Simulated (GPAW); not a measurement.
# Where the electrons go in CrIr₃

CrIr₃, cubic, space group Pm3̄m (No. 221), a = 3.815 Å. Plotted is the PBE density from GPAW (a 450 eV cutoff and 6 × 6 × 6 k-points) minus the superposed densities of free spherical atoms, in a plane that holds the shortest Ir–Ir distance. The cell and the atoms were relaxed with PBE first. The run is spin-polarised and started ferromagnetic. Green marks more electrons than in the free atoms, pink fewer; grey discs hide the 0.65 Å about each nucleus in or near the plane.

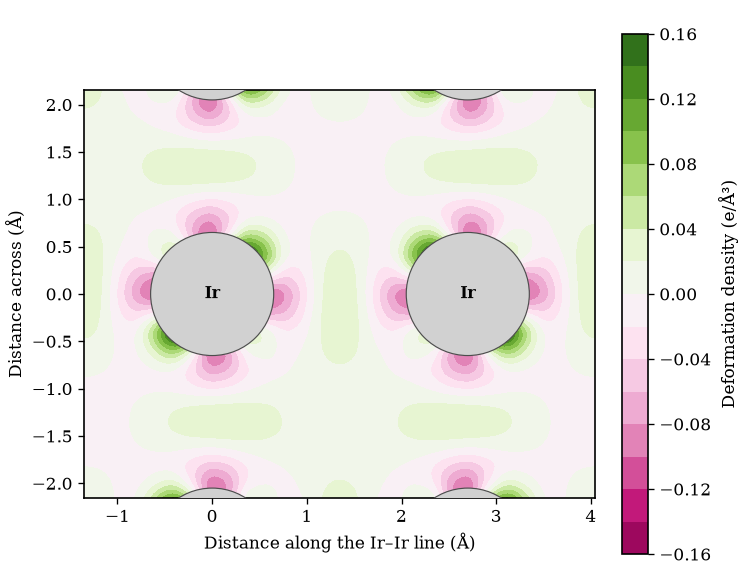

The two atoms are 2.70 Å apart, and the deformation density between them is highest about halfway, at 0.045 e/Å³. There is no strong ridge between the nuclei, as is usual for metals, whose bonding electrons are spread over the whole crystal. Counted over the region closer to an atom than to any other, the charges are Ir −0.05 e and Cr +0.15 e (positive where electrons were lost). The structure is taken as given: this run doesn't tell whether it is the form that the compound takes at room conditions.

Values given without a source come from calculations.

Measured cost: 30 s on 4 MPI ranks of Arm Neoverse N1, shared host (GPAW, SCF and density, PBE, spin-polarised, CrIr3, 4 atoms, k-mesh 6×6×6, cutoff 450 eV).
